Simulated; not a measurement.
# SiHIO: an energy map over angle O1–Si2–I3 and angle H4–Si2–I3

A grid of calculations on HIOSi, SMILES O=[SiH]I, to see where the energy is lowest and how it rises around there.

The runs use an electronic-structure code; RKS PBE0-D4/def2-TZVP.

### Step 1. Where the work starts

SMILES `O=[SiH]I`, 4 atoms, charge 0, spin multiplicity 1.

Atoms are counted from 1 here; the program's logs count them from 0.

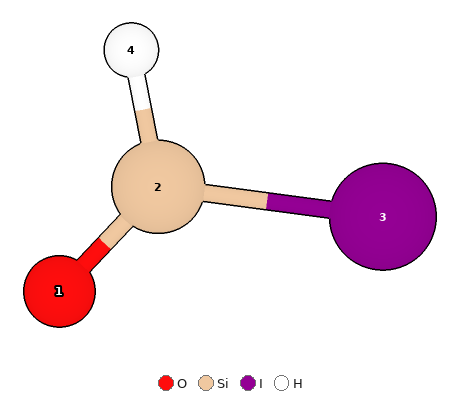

Start geometry, drawn with oxygen red, silicon light orange, iodine purple, hydrogen white; atoms are numbered from 1 in the order of the file.

Coordinates:

```mol
HIOSi
  3D, bonds by distance, orders not assigned

  4  3  0  0  0  0  0  0  0  0999 V2000
   -1.6554   -0.3486    0.4343 O   0  0
   -0.2472    0.0883   -0.0419 Si  0  0
    1.8531   -0.9834    0.5599 I   0  0
    0.0495    1.2437   -0.9523 H   0  0
  1  2  8  0
  2  3  8  0
  2  4  8  0
M  END
```

### Step 2. Geometry optimisation

The input, input.yaml:

```yaml
crystal:
  periodic: [false, false, false]
  atoms:
    - { symbol: O, position_ang: [-1.65544, -0.348647, 0.434316] }
    - { symbol: Si, position_ang: [-0.247161, 0.08832, -0.041883] }
    - { symbol: I, position_ang: [1.853114, -0.983406, 0.559853] }
    - { symbol: H, position_ang: [0.049486, 1.243733, -0.952286] }
basis:
  gaussian: { orbitals: def2-TZVP }
hamiltonian:
  xc: pbe0
  dispersion: d4
output:
  forces: true
relax:
  f_tol: 0.003
  max_steps: 120
```

Started as:

```sh
$ dft run input.yaml --threads 1 --pin off --max-ram 2560MiB --backend cpu --events-out ev --progress --plain --runs-dir out
```

The program printed (excerpt; [...] marks lines left out):

```text
Warning: RAYON_NUM_THREADS=1 ignored (pool sized by the plan → 1); use --threads N
[...]
Functional definition: PBE0
[...]
881 factors; their error is unknown
[...]
mean field -18038.86595704 eV, -662.9160967387 hartree, gradient 6.0e-5 eV, S^2 0.000000; 0 other end points of the search recorded, 0 dependent functions left out
[...]
reference -18038.86598181 eV, -662.9160976492 hartree; 24, 24 occupied and 100, 100 virtual orbitals, 881 factors
relax step   1: F+E_penalty+E_count = -18038.95367879 eV  Δ(F+E_penalty+E_count) = +0.000e0 eV  max|allowed force component| = 1.817e0 eV/Å  Δτ_max = 0.0000 Å  (28 SCF iters, accepted)
[...]
relax step   5: F+E_penalty+E_count = -18039.00545436 eV  Δ(F+E_penalty+E_count) = -1.511e-5 eV  max|allowed force component| = 8.049e-3 eV/Å  Δτ_max = 0.0021 Å  (34 SCF iters, accepted)
[...]
relax step   6: F+E_penalty+E_count = -18039.00545719 eV  Δ(F+E_penalty+E_count) = -2.837e-6 eV  max|allowed force component| = 9.350e-4 eV/Å  Δτ_max = 0.0004 Å  (34 SCF iters, accepted)
881 factors; their error is unknown
[...]
mean field -18038.91686770 eV, -662.9179676711 hartree, gradient 1.2e-5 eV, S^2 0.000000; 1 other end points of the search recorded, 0 dependent functions left out
[...]
reference -18038.91689238 eV, -662.9179685778 hartree; 24, 24 occupied and 100, 100 virtual orbitals, 881 factors
Total energy: -18039.00548186 eV, -662.9212241814 hartree
Atom 0 at    -1.616823    -0.341303     0.424840 Å, force    -0.000213    -0.000217     0.000165 eV/Å
Atom 1 at    -0.243142     0.086719    -0.041248 Å, force     0.000105     0.000935    -0.000669 eV/Å
Atom 2 at     1.820747    -0.973626     0.555754 Å, force     0.000089    -0.000043     0.000012 eV/Å
Atom 3 at     0.039216     1.228209    -0.939346 Å, force     0.000019    -0.000674     0.000492 eV/Å
Dipole moment:     0.665353     0.210861    -0.228455 e Å
```

It took 22 s on 1 thread of Arm Neoverse V2, shared host; peak memory 0.21 GiB.

Step by step:

```csv
step,energy from step 1 (eV),largest force component (eV/Å)
1,0.0000,1.8175
2,-0.0398,1.0707
3,-0.0517,0.0871
4,-0.0518,0.0074
5,-0.0518,0.0080
6,-0.0518,0.0009
```

Bond lengths before and after, largest changes first:

```
  bond  before (Å)  after (Å)  change (Å)
Si2–I3       2.433      2.396      -0.038
O1–Si2       1.550      1.512      -0.037
Si2–H4       1.501      1.480      -0.021
```

### Step 3. The grid

- angle O1–Si2–I3: 13 values from 90.5 to 160.5 °
- angle H4–Si2–I3: 13 values from 64.2 to 154.2 °

Nothing else is relaxed (all other coordinates rigid). Energies count from the relaxed molecule at the same level.

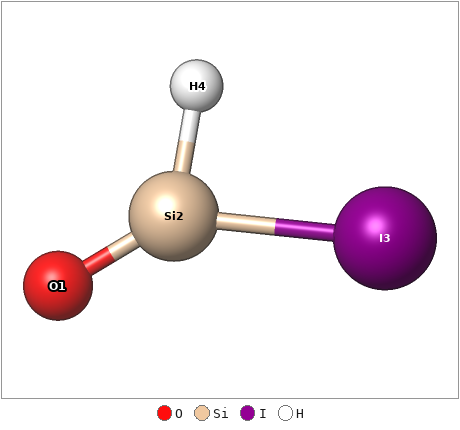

The geometry at angle O1–Si2–I3 = 143.0°, angle H4–Si2–I3 = 86.7°.

Of the runs on the grid, 3 are shown in the steps below; the others differ only in the two coordinates.

### Step 4. Point angle O1–Si2–I3 = 125.5°, angle H4–Si2–I3 = 109.2°

The input, input.yaml:

```yaml
crystal:
  periodic: [false, false, false]
  atoms:
    - { symbol: O, position_ang: [-1.617084, -0.340829, 0.424506] }
    - { symbol: Si, position_ang: [-0.243142, 0.086719, -0.041248] }
    - { symbol: I, position_ang: [1.820747, -0.973626, 0.555754] }
    - { symbol: H, position_ang: [0.038323, 1.228392, -0.939394] }
basis:
  gaussian: { orbitals: def2-TZVP }
hamiltonian:
  xc: pbe0
  dispersion: d4
output:
  forces: true
```

Started as:

```sh
$ dft run input.yaml --threads 1 --pin off --max-ram 2560MiB --backend cpu --events-out ev --progress --plain --runs-dir out
```

The program printed (excerpt; [...] marks lines left out):

```text
Warning: RAYON_NUM_THREADS=1 ignored (pool sized by the plan → 1); use --threads N
[...]
[... 1 set-up line as earlier in the session ...]
[...]
881 factors; their error is unknown
[...]
mean field -18038.91687009 eV, -662.9179677589 hartree, gradient 2.9e-5 eV, S^2 0.000000; 0 other end points of the search recorded, 0 dependent functions left out
[...]
reference -18038.91689476 eV, -662.9179686653 hartree; 24, 24 occupied and 100, 100 virtual orbitals, 881 factors
Total energy: -18039.00547949 eV, -662.9212240942 hartree
Atom 0 at    -1.617084    -0.340829     0.424506 Å, force     0.000385    -0.002271     0.001669 eV/Å
Atom 1 at    -0.243142     0.086719    -0.041248 Å, force    -0.002758     0.003144    -0.002061 eV/Å
Atom 2 at     1.820747    -0.973626     0.555754 Å, force    -0.000409     0.000320    -0.000214 eV/Å
Atom 3 at     0.038323     1.228392    -0.939394 Å, force     0.002782    -0.001193     0.000606 eV/Å
Dipole moment:     0.665845     0.210429    -0.228176 e Å
```

It took 2.9 s on 1 thread of Arm Neoverse V2, shared host; peak memory 0.21 GiB.

Energy on the map's scale: 0.00 eV.

### Step 5. The run at angle O1–Si2–I3 = 143.0°, angle H4–Si2–I3 = 86.7°

The input, input.yaml:

```yaml
crystal:
  periodic: [false, false, false]
  atoms:
    - { symbol: O, position_ang: [-1.740018, 0.017898, 0.16385] }
    - { symbol: Si, position_ang: [-0.243142, 0.086719, -0.041248] }
    - { symbol: I, position_ang: [1.820747, -0.973626, 0.555754] }
    - { symbol: H, position_ang: [0.570899, 1.028279, -0.841317] }
basis:
  gaussian: { orbitals: def2-TZVP }
hamiltonian:
  xc: pbe0
  dispersion: d4
output:
  forces: true
```

Started as:

```sh
$ dft run input.yaml --threads 1 --pin off --max-ram 2560MiB --backend cpu --events-out ev --progress --plain --runs-dir out
```

The program printed (excerpt; [...] marks lines left out):

```text
Warning: RAYON_NUM_THREADS=1 ignored (pool sized by the plan → 1); use --threads N
[...]
[... 1 set-up line as earlier in the session ...]
[...]
881 factors; their error is unknown
[...]
mean field -18038.54394190 eV, -662.9042629005 hartree, gradient 1.5e-5 eV, S^2 0.000000; 0 other end points of the search recorded, 0 dependent functions left out
[...]
reference -18038.54396616 eV, -662.9042637920 hartree; 24, 24 occupied and 100, 100 virtual orbitals, 881 factors
Total energy: -18038.63143593 eV, -662.9074782469 hartree
Atom 0 at    -1.740018     0.017898     0.163850 Å, force     0.157173    -0.317790     0.225964 eV/Å
Atom 1 at    -0.243142     0.086719    -0.041248 Å, force     0.732659     0.606408    -0.536497 eV/Å
Atom 2 at     1.820747    -0.973626     0.555754 Å, force    -0.032016    -0.820339     0.627987 eV/Å
Atom 3 at     0.570899     1.028279    -0.841317 Å, force    -0.857816     0.531721    -0.317454 eV/Å
Dipole moment:     0.671823     0.035942    -0.095902 e Å
```

Run time: 2.9 s. Hardware: 1 thread of Arm Neoverse V2, shared host; peak memory 0.21 GiB.

That is 0.37 eV from the zero.

### Step 6. Grid point angle O1–Si2–I3 = 113.8°, angle H4–Si2–I3 = 146.7°

The input, input.yaml:

```yaml
crystal:
  periodic: [false, false, false]
  atoms:
    - { symbol: O, position_ang: [-1.46275, -0.560516, 0.57607] }
    - { symbol: Si, position_ang: [-0.243142, 0.086719, -0.041248] }
    - { symbol: I, position_ang: [1.820747, -0.973626, 0.555754] }
    - { symbol: H, position_ang: [-0.90113, 1.172559, -0.801057] }
basis:
  gaussian: { orbitals: def2-TZVP }
hamiltonian:
  xc: pbe0
  dispersion: d4
output:
  forces: true
```

Started as:

```sh
$ dft run input.yaml --threads 1 --pin off --max-ram 2560MiB --backend cpu --events-out ev --progress --plain --runs-dir out
```

The program printed (excerpt; [...] marks lines left out):

```text
Warning: RAYON_NUM_THREADS=1 ignored (pool sized by the plan → 1); use --threads N
[...]
[... 1 set-up line as earlier in the session ...]
[...]
881 factors; their error is unknown
[...]
mean field -18038.17411600 eV, -662.8906720495 hartree, gradient 6.7e-5 eV, S^2 0.000000; 0 other end points of the search recorded, 0 dependent functions left out
[...]
reference -18038.17414075 eV, -662.8906729590 hartree; 24, 24 occupied and 100, 100 virtual orbitals, 881 factors
Total energy: -18038.26254182 eV, -662.8939216383 hartree
Atom 0 at    -1.462750    -0.560516     0.576070 Å, force    -0.334474    -0.577282     0.473739 eV/Å
Atom 1 at    -0.243142     0.086719    -0.041248 Å, force    -1.368186    -0.462961     0.492162 eV/Å
Atom 2 at     1.820747    -0.973626     0.555754 Å, force     0.364624     0.464076    -0.390620 eV/Å
Atom 3 at    -0.901130     1.172559    -0.801057 Å, force     1.338036     0.576168    -0.575280 eV/Å
Dipole moment:     0.679324     0.306452    -0.302678 e Å
```

Wall time 2.9 s (1 thread of Arm Neoverse V2, shared host); peak memory 0.21 GiB.

Energy on the map's scale: 0.74 eV.

### Step 7. All points together

169 points were computed. Energies in eV, from the relaxed molecule at the same level:

```tsv
angle H4–Si2–I3 (°) ↓, angle O1–Si2–I3 (°) →	90.5	96.3	102.1	108.0	113.8	119.6	125.5	131.3	137.1	143.0	148.8	154.6	160.5
154.2	1.30	1.12	1.02	1.01	1.07	1.20	1.39	1.64	1.92	2.21	2.48	2.68	2.77
146.7	1.11	0.89	0.76	0.72	0.74	0.84	1.01	1.23	1.51	1.85	2.21	2.56	2.84
139.2	0.99	0.74	0.57	0.48	0.47	0.53	0.66	0.85	1.10	1.43	1.80	2.21	2.63
131.7	0.93	0.64	0.44	0.32	0.27	0.29	0.38	0.52	0.74	1.02	1.36	1.77	2.22
124.2	0.93	0.62	0.39	0.23	0.14	0.12	0.17	0.28	0.44	0.68	0.98	1.34	1.78
116.7	1.00	0.65	0.40	0.21	0.09	0.04	0.04	0.11	0.23	0.42	0.67	0.98	1.37
109.2	1.12	0.76	0.48	0.26	0.12	0.03	0.00	0.03	0.11	0.26	0.46	0.72	1.05
101.7	1.31	0.93	0.63	0.39	0.22	0.10	0.04	0.04	0.09	0.19	0.35	0.56	0.84
94.2	1.55	1.16	0.85	0.59	0.40	0.26	0.18	0.14	0.16	0.23	0.35	0.52	0.75
86.7	1.85	1.46	1.14	0.87	0.66	0.51	0.40	0.35	0.34	0.37	0.46	0.60	0.79
79.2	2.19	1.81	1.49	1.22	1.01	0.85	0.73	0.65	0.63	0.64	0.70	0.81	0.96
71.7	2.54	2.19	1.89	1.64	1.44	1.28	1.15	1.07	1.03	1.04	1.08	1.16	1.29
64.2	2.87	2.56	2.30	2.09	1.91	1.77	1.67	1.60	1.56	1.57	1.60	1.68	1.79
```

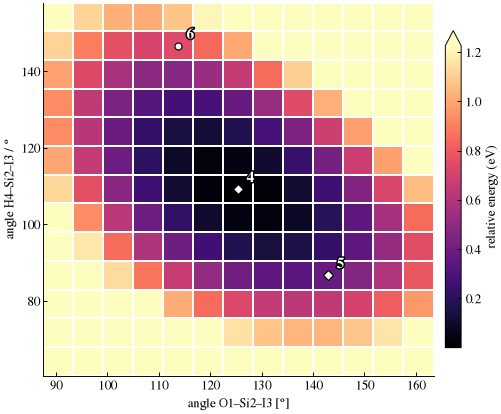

The map; numbers mark the steps of this session that print a point's run. In the figure: one coloured cell a grid point, one colour for all values above the top of the scale.

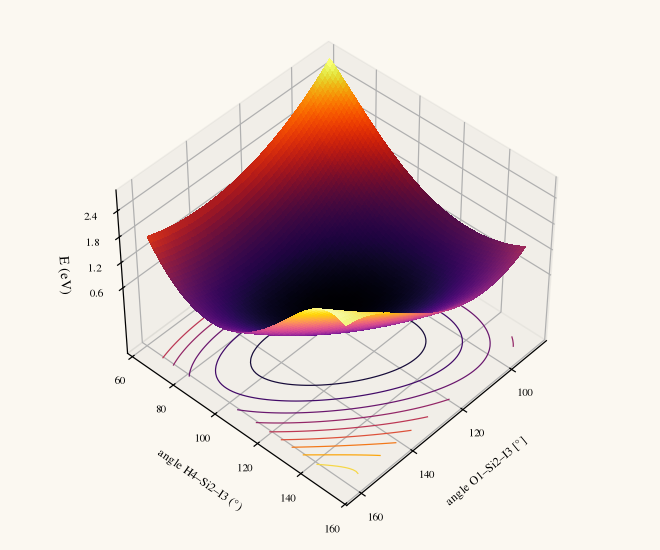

The same map in relief. In the figure: a relief with its contours projected below. Between grid points the surface is interpolated.

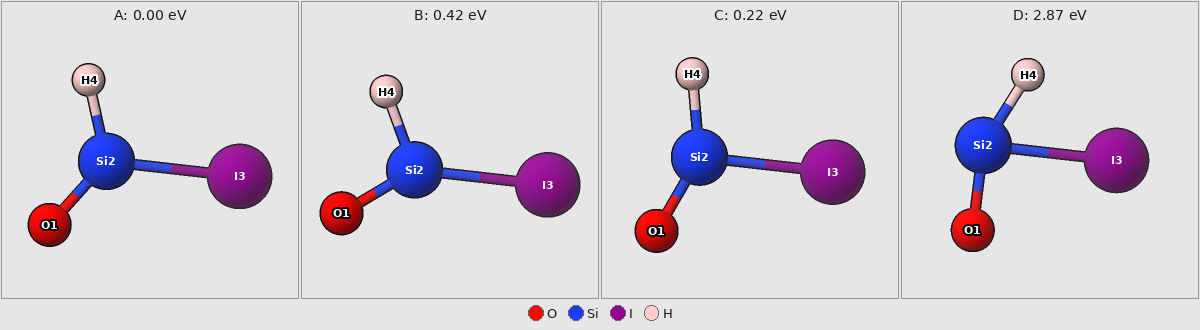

Structures on the grid, at one scale: A at angle O1–Si2–I3 = 125.5°, angle H4–Si2–I3 = 109.2°; B at angle O1–Si2–I3 = 143.0°, angle H4–Si2–I3 = 116.7°; C at angle O1–Si2–I3 = 113.8°, angle H4–Si2–I3 = 101.7°; D at angle O1–Si2–I3 = 90.5°, angle H4–Si2–I3 = 64.2°.

On the same grid, dipole moment (D):

| angle H4–Si2–I3 (°) ↓, angle O1–Si2–I3 (°) → | 90.5 | 96.3 | 102.1 | 108.0 | 113.8 | 119.6 | 125.5 | 131.3 | 137.1 | 143.0 | 148.8 | 154.6 | 160.5 |
| --- | --- | --- | --- | --- | --- | --- | --- | --- | --- | --- | --- | --- | --- |
| 154.2 | 3.64 | 3.68 | 3.74 | 3.81 | 3.84 | 3.82 | 3.73 | 3.54 | 3.21 | 2.71 | 2.02 | 1.16 | 0.23 |
| 146.7 | 3.60 | 3.63 | 3.70 | 3.78 | 3.86 | 3.92 | 3.93 | 3.88 | 3.72 | 3.43 | 2.97 | 2.30 | 1.41 |
| 139.2 | 3.57 | 3.57 | 3.62 | 3.71 | 3.81 | 3.91 | 3.98 | 4.01 | 3.98 | 3.85 | 3.60 | 3.18 | 2.53 |
| 131.7 | 3.57 | 3.53 | 3.55 | 3.62 | 3.72 | 3.83 | 3.93 | 4.01 | 4.05 | 4.04 | 3.94 | 3.72 | 3.32 |
| 124.2 | 3.58 | 3.50 | 3.48 | 3.52 | 3.60 | 3.71 | 3.82 | 3.93 | 4.01 | 4.06 | 4.05 | 3.97 | 3.77 |
| 116.7 | 3.61 | 3.49 | 3.43 | 3.44 | 3.49 | 3.57 | 3.68 | 3.79 | 3.90 | 3.98 | 4.03 | 4.03 | 3.95 |
| 109.2 | 3.66 | 3.51 | 3.41 | 3.37 | 3.38 | 3.44 | 3.53 | 3.63 | 3.74 | 3.84 | 3.92 | 3.96 | 3.96 |
| 101.7 | 3.72 | 3.55 | 3.42 | 3.33 | 3.30 | 3.32 | 3.38 | 3.46 | 3.56 | 3.66 | 3.75 | 3.82 | 3.86 |
| 94.2 | 3.77 | 3.60 | 3.44 | 3.32 | 3.25 | 3.23 | 3.25 | 3.30 | 3.37 | 3.46 | 3.55 | 3.63 | 3.69 |
| 86.7 | 3.77 | 3.62 | 3.47 | 3.33 | 3.23 | 3.16 | 3.14 | 3.16 | 3.20 | 3.26 | 3.34 | 3.41 | 3.48 |
| 79.2 | 3.68 | 3.58 | 3.46 | 3.33 | 3.21 | 3.13 | 3.07 | 3.05 | 3.06 | 3.09 | 3.14 | 3.20 | 3.26 |
| 71.7 | 3.50 | 3.46 | 3.38 | 3.29 | 3.19 | 3.11 | 3.04 | 3.00 | 2.97 | 2.97 | 2.99 | 3.02 | 3.06 |
| 64.2 | 3.25 | 3.26 | 3.25 | 3.21 | 3.17 | 3.11 | 3.06 | 3.01 | 2.97 | 2.94 | 2.92 | 2.91 | 2.92 |

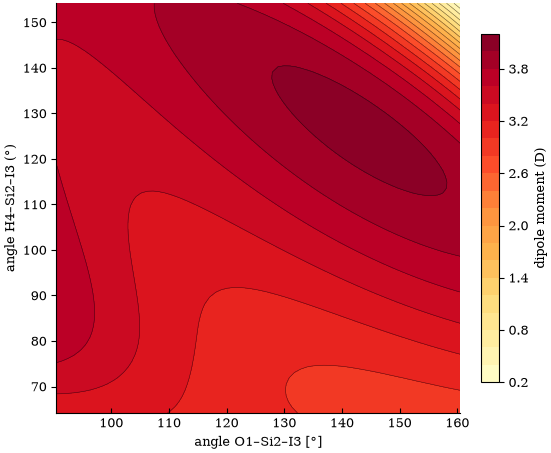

The dipole moment over the grid. In the figure: filled contours. Between grid points the surface is interpolated.

The largest force on an atom (eV/Å) at each point:

| angle H4–Si2–I3 (°) ↓, angle O1–Si2–I3 (°) → | 90.5 | 96.3 | 102.1 | 108.0 | 113.8 | 119.6 | 125.5 | 131.3 | 137.1 | 143.0 | 148.8 | 154.6 | 160.5 |
| --- | --- | --- | --- | --- | --- | --- | --- | --- | --- | --- | --- | --- | --- |
| 154.2 | 1.81 | 1.82 | 1.80 | 1.72 | 1.85 | 1.99 | 2.08 | 2.40 | 2.77 | 3.04 | 3.17 | 3.46 | 4.60 |
| 146.7 | 1.95 | 1.61 | 1.59 | 1.56 | 1.57 | 1.76 | 1.95 | 2.10 | 2.54 | 2.96 | 3.27 | 3.39 | 3.35 |
| 139.2 | 2.12 | 1.48 | 1.36 | 1.30 | 1.30 | 1.43 | 1.65 | 1.86 | 2.19 | 2.68 | 3.13 | 3.49 | 3.63 |
| 131.7 | 2.29 | 1.65 | 1.22 | 1.06 | 0.99 | 1.05 | 1.27 | 1.50 | 1.79 | 2.29 | 2.79 | 3.28 | 3.68 |
| 124.2 | 2.46 | 1.83 | 1.29 | 0.96 | 0.72 | 0.67 | 0.86 | 1.15 | 1.47 | 1.88 | 2.37 | 2.89 | 3.40 |
| 116.7 | 2.62 | 2.00 | 1.52 | 1.11 | 0.70 | 0.37 | 0.45 | 0.83 | 1.25 | 1.67 | 2.05 | 2.44 | 2.97 |
| 109.2 | 2.75 | 2.26 | 1.87 | 1.44 | 0.98 | 0.50 | 0.00 | 0.50 | 0.99 | 1.48 | 1.94 | 2.36 | 2.73 |
| 101.7 | 2.88 | 2.60 | 2.24 | 1.82 | 1.37 | 0.90 | 0.45 | 0.37 | 0.79 | 1.29 | 1.78 | 2.25 | 2.69 |
| 94.2 | 3.06 | 2.85 | 2.54 | 2.16 | 1.75 | 1.31 | 0.92 | 0.79 | 0.74 | 1.15 | 1.63 | 2.12 | 2.60 |
| 86.7 | 3.04 | 2.94 | 2.72 | 2.40 | 2.04 | 1.64 | 1.43 | 1.32 | 1.20 | 1.09 | 1.51 | 1.98 | 2.47 |
| 79.2 | 2.87 | 2.75 | 2.64 | 2.43 | 2.15 | 1.99 | 1.94 | 1.88 | 1.80 | 1.70 | 1.58 | 1.85 | 2.33 |
| 71.7 | 2.75 | 2.28 | 2.18 | 2.27 | 2.35 | 2.41 | 2.44 | 2.45 | 2.43 | 2.39 | 2.33 | 2.30 | 2.42 |
| 64.2 | 2.70 | 2.42 | 2.28 | 2.37 | 2.55 | 2.71 | 2.85 | 2.95 | 3.03 | 3.08 | 3.11 | 3.15 | 3.29 |

### Step 8. Outcome

| quantity | value |
| --- | --- |
| lowest point | angle O1–Si2–I3 = 125.5°, angle H4–Si2–I3 = 109.2°, 0.00 eV |
| highest computed point | angle O1–Si2–I3 = 90.5°, angle H4–Si2–I3 = 64.2°, 2.87 eV above the lowest |
| dipole moment (D) | 0.23 at angle O1–Si2–I3 = 160.5°, angle H4–Si2–I3 = 154.2° to 4.06 at angle O1–Si2–I3 = 143.0°, angle H4–Si2–I3 = 124.2°; 3.53 at the lowest point |
| largest force on an atom (eV/Å) | 0.00 at angle O1–Si2–I3 = 125.5°, angle H4–Si2–I3 = 109.2° to 4.60 at angle O1–Si2–I3 = 160.5°, angle H4–Si2–I3 = 154.2°; 0.00 at the lowest point |
| time for the whole task | 8.5 min on 1 thread, shared host |

In words: The lowest computed point is at angle O1–Si2–I3 = 125.5°, angle H4–Si2–I3 = 109.2°, 0.00 eV from the relaxed molecule at the same level. No other kind of well shows on this grid. The highest computed point, angle O1–Si2–I3 = 90.5°, angle H4–Si2–I3 = 64.2°, lies 2.87 eV above the lowest. Round the minimum the valley is somewhat tilted: raising angle O1–Si2–I3 shifts the best value of angle H4–Si2–I3 downwards (coupling k₁₂/√(k₁₁k₂₂) about 0.5).
